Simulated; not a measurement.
# STM images of Al(311)

Constant-current images of Al(311), simulated with PBE-D3(BJ), 22 × 14 k-points in the plane, at a sample bias of −0.7 V and +0.7 V. Heights count from the topmost atom.

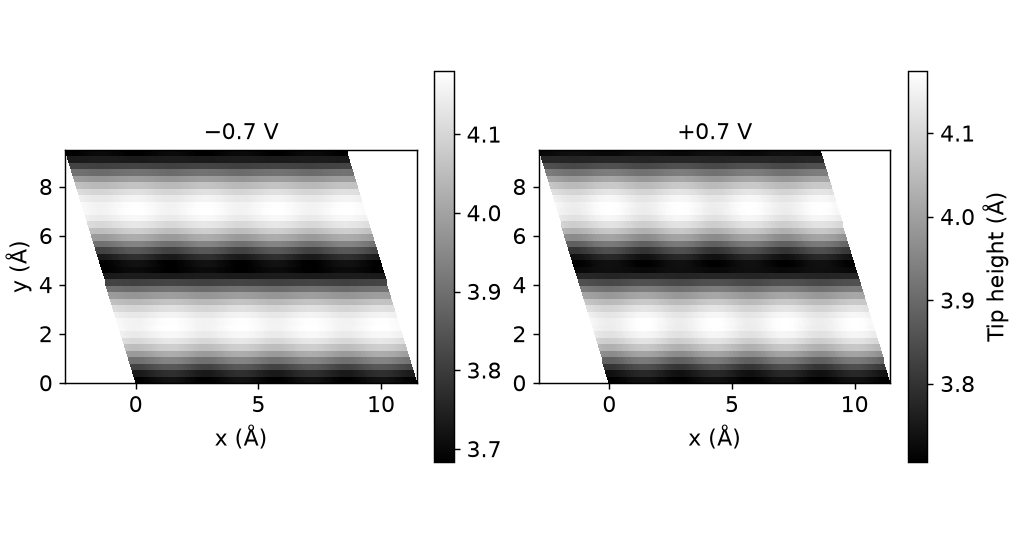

At −0.7 V, where electrons tunnel out of filled states of the sample, the tip stands highest along rows of Al atoms, and its height varies by 0.50 Å. At +0.7 V, where electrons tunnel into empty states of the sample, the tip stands highest along rows of Al atoms, and its height varies by 0.47 Å. Both polarities show the maximum at the same kind of site. The images rest on the density of states at the tip's centre (Tersoff–Hamann), without a real tip's shape or forces.

The run (SCF and DOS, PBE-D3(BJ), Al, 8 atoms, k-mesh 22×14×1, cutoff 420 eV) took 91 s on 2 threads of Arm Neoverse V2, shared host.
